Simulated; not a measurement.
## Run report: BSiHCl3F, single-point calculation

- system: BSiHCl3F, multiplicity 3
- method: CCSD(T)/cc-pVDZ, UHF

The geometry is that of the parent species in another charge or spin state. The geometry comes from this level: PBE0-D4/def2-TZVP.

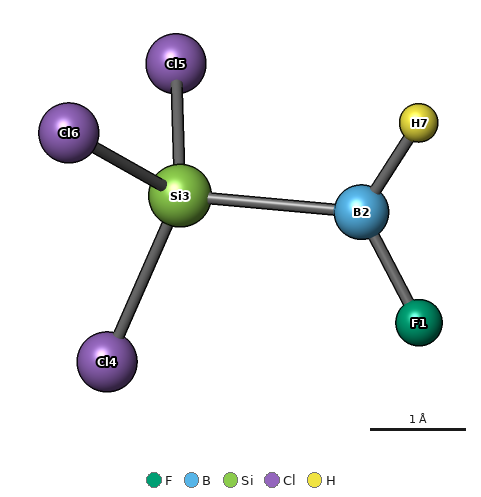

The structure as given in the input (ball-and-stick view, seen at a tilt; atoms are numbered from 1 in the order of the input).

The input:
```yaml
crystal:
  periodic: [false, false, false]
  atoms:
    - {symbol: F, position_ang: [0.412600, -2.140300, 0.571400]}
    - {symbol: B, position_ang: [0.749400, -0.871400, 0.578200]}
    - {symbol: Si, position_ang: [-0.428200, 0.497200, -0.352500]}
    - {symbol: Cl, position_ang: [-2.064500, -0.323500, -1.245700]}
    - {symbol: Cl, position_ang: [0.683900, 1.457800, -1.771400]}
    - {symbol: Cl, position_ang: [-1.049900, 1.866500, 1.030000]}
    - {symbol: H, position_ang: [1.758100, -0.554500, 1.144300]}
basis:
  gaussian:
    orbitals: cc-pVDZ
total_charge: 0
magnetization:
  spin_polarized: true
  initial_magnetization: 2
correlation:
  method: ccsd_t
  frozen_orbitals: {B: 1, Cl: 5, F: 1, H: 0, Si: 5}
accuracy: high
scf:
  omitted_lower_state_checks: [cluster_reference, increment]
```

Run as:
```bash
dft run in.yaml --threads 1 --pin off --max-ram 2610MiB --events-out events.jsonl --progress --plain --runs-dir runs
```

What the program printed:
```
Functional definition: HF
  name "HF"
  exchange = exact_x
  correlation = 0
these checks for a lower state are left out or cut short: cluster_reference, increment
2378 factors; integrals over basis functions are off by at most 7.5e-8 eV
mean field evaluation 1: about -48764.9714 eV, gradient 2.1e1 eV
mean field evaluation 2: about -48765.0754 eV, gradient 2.1e1 eV
mean field evaluation 4: about -48767.7704 eV, gradient 2.8e0 eV
mean field evaluation 8: about -48767.9091 eV, gradient 2.7e-1 eV
mean field evaluation 16: about -48767.9130 eV, gradient 1.9e-8 eV
mean field -48767.91295759 eV, -1792.1877451129 hartree, gradient 7.6e-8 eV, S^2 2.010915; 0 other end points of the search recorded, 0 dependent functions left out
22 core orbitals not correlated: weight in the atoms' cores, before any rotation towards them, 1.000 or more for the frozen orbitals, at most 0.000 for the correlated occupied ones
reference -48767.91295759 eV, -1792.1877451129 hartree; 19, 17 occupied and 64, 66 virtual orbitals, 2378 factors
second order -20.43455987 eV of doubles, -0.00000000 eV of singles
cycle   1  -21.19811872 eV  change   -7.6e-1 eV  update   1.2e-1
cycle   2  -21.65896337 eV  change   -4.6e-1 eV  update   3.7e-2
cycle   3  -21.80196744 eV  change   -1.4e-1 eV  update   2.7e-2
cycle   4  -21.80716497 eV  change   -5.2e-3 eV  update   1.1e-2
cycle   5  -21.80038136 eV  change    6.8e-3 eV  update   6.4e-3
cycle   6  -21.80295416 eV  change   -2.6e-3 eV  update   2.6e-3
cycle   7  -21.80372281 eV  change   -7.7e-4 eV  update   1.3e-3
cycle   8  -21.80401345 eV  change   -2.9e-4 eV  update   7.0e-4
cycle   9  -21.80415125 eV  change   -1.4e-4 eV  update   3.7e-4
cycle  10  -21.80399807 eV  change    1.5e-4 eV  update   1.8e-4
cycle  11  -21.80400109 eV  change   -3.0e-6 eV  update   7.7e-5
cycle  12  -21.80406113 eV  change   -6.0e-5 eV  update   3.3e-5
cycle  13  -21.80407223 eV  change   -1.1e-5 eV  update   1.4e-5
cycle  14  -21.80407749 eV  change   -5.3e-6 eV  update   6.9e-6
cycle  15  -21.80407648 eV  change    1.0e-6 eV  update   3.6e-6
cycle  16  -21.80407571 eV  change    7.8e-7 eV  update   2.1e-6
cycle  17  -21.80407508 eV  change    6.2e-7 eV  update   1.1e-6
cycle  18  -21.80407523 eV  change   -1.5e-7 eV  update   4.9e-7
cycle  19  -21.80407535 eV  change   -1.2e-7 eV  update   2.2e-7
cycle  20  -21.80407539 eV  change   -4.4e-8 eV  update   1.3e-7
cycle  21  -21.80407543 eV  change   -3.5e-8 eV  update   6.6e-8
cycle  22  -21.80407541 eV  change    2.2e-8 eV  update   4.0e-8
cycle  23  -21.80407542 eV  change   -1.9e-8 eV  update   1.3e-7
cycle  24  -21.80407546 eV  change   -4.0e-8 eV  update   3.1e-8
cycle  25  -21.80407546 eV  change    4.1e-9 eV  update   1.3e-8
cycle  26  -21.80407547 eV  change   -6.5e-9 eV  update   6.3e-9
cycle  27  -21.80407547 eV  change  -9.3e-10 eV  update   3.5e-9
perturbative correction -0.55834925 eV, -0.0205189566 hartree
Total energy: -48790.27538231 eV, -1793.0095490636 hartree
Checks for a lower state left out: cluster_reference, increment
```

Key numbers:

- outcome: converged
- total energy: −1793.009549 hartree
- SCF energy: −1792.187745 hartree
- MP2 energy: −1792.938701 hartree
- CCSD energy: −1792.989030 hartree
- correlation energy: −0.821804 hartree
- (T) correction: −0.020519 hartree
- basis functions: 105
- T1 diagnostic: 0.019
- ⟨S²⟩: 2.011
- SCF solution under orbital rotations: stable
- hardware: 1 thread of Intel Xeon (Granite Rapids), 144 GiB of memory available, shared host
- wall time: 94 s
- peak memory: 1.4 GiB
